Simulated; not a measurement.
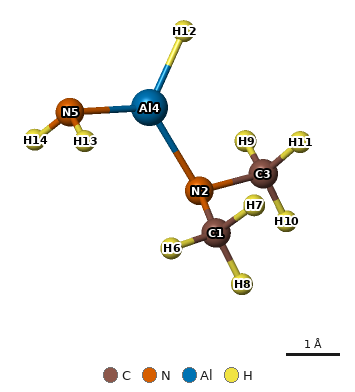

This is the input geometry for a relaxation of C₂H₉AlN₂ (coarse preliminary run). A ball-and-stick model, seen at a tilt.

The start comes from a force field.

Method: RKS PBE-D4/def2-SVP.

The input:
```yaml
crystal:
  periodic: [false, false, false]
  atoms:
    - {symbol: C, position_ang: [-0.096400, 0.958000, -1.025400]}
    - {symbol: N, position_ang: [0.046700, -0.382200, -0.586500]}
    - {symbol: C, position_ang: [-1.156500, -1.189500, -0.938500]}
    - {symbol: Al, position_ang: [0.429700, -0.406500, 1.321300]}
    - {symbol: N, position_ang: [1.827600, 0.538100, 2.056900]}
    - {symbol: H, position_ang: [0.759400, 1.624400, -0.814100]}
    - {symbol: H, position_ang: [-1.001500, 1.472000, -0.542600]}
    - {symbol: H, position_ang: [-0.250700, 1.045000, -2.145600]}
    - {symbol: H, position_ang: [-0.958500, -2.227800, -0.568200]}
    - {symbol: H, position_ang: [-1.275800, -1.196900, -2.001700]}
    - {symbol: H, position_ang: [-2.053500, -0.799900, -0.412500]}
    - {symbol: H, position_ang: [-0.605600, -1.238200, 2.290800]}
    - {symbol: H, position_ang: [1.659900, 1.570000, 1.774500]}
    - {symbol: H, position_ang: [2.662300, 0.204300, 1.620300]}
basis:
  gaussian: {orbitals: def2-SVP}
hamiltonian: {xc: pbe, dispersion: d4}
relax: {f_tol: 0.03, max_steps: 200}
```

Launched with:
```bash
dft run in.yaml --threads 4 --pin off --events-out ev --progress --plain --max-ram 10444MiB
```

What does the optimiser find from here?

Answer. H12 moves most after the best rigid fit: 1.26 Å. Largest moves by element: H 1.26 Å, N 0.53 Å, Al 0.27 Å, C 0.24 Å. Some distances before and after: N2–Al4 1.946 → 1.804 Å, N5–H13 1.083 → 1.022 Å, Al4–N5 1.841 → 1.788 Å, Al4–H12 1.644 → 1.593 Å. Among the angles between lasting bonds that change: Al4–N5–H13 105.5° → 127.5°, Al4–N5–H14 106.8° → 122.9°, C1–N2–Al4 109.6° → 124.7°. After 14 geometry steps the energy has fallen by 115.3 kJ/mol. The largest force component goes from 2.2 to 0.028 eV/Å. The forces were under the threshold at step 11 (counted from 0), but the run went on from there.

The structure at the end:

```xyz
14

C    -0.2068    1.0439   -1.0603
N    -0.3393   -0.1758   -0.2917
C    -1.3389   -1.0785   -0.8279
Al    0.6082   -0.5619    1.1935
N     1.8222    0.5966    1.8102
H     0.5754    1.7064   -0.6333
H    -1.1578    1.6329   -1.0905
H     0.0769    0.8429   -2.1238
H    -1.4060   -2.0026   -0.2169
H    -1.1083   -1.3889   -1.8778
H    -2.3588   -0.6187   -0.8495
H     0.3651   -1.9509    1.9344
H     2.0646    1.5102    1.4214
H     2.3906    0.4151    2.6410
```

The end point in the same view:

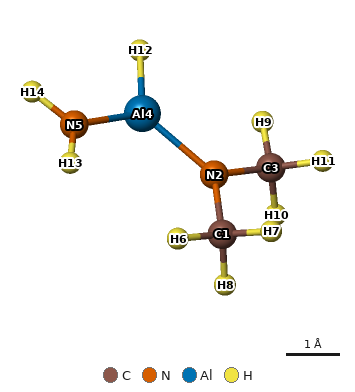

A run of the calculation behind this (14 atoms in its input) took 13 s on 4 threads of Intel Xeon Platinum 8581C. The host was shared with other jobs. The program was a development build.
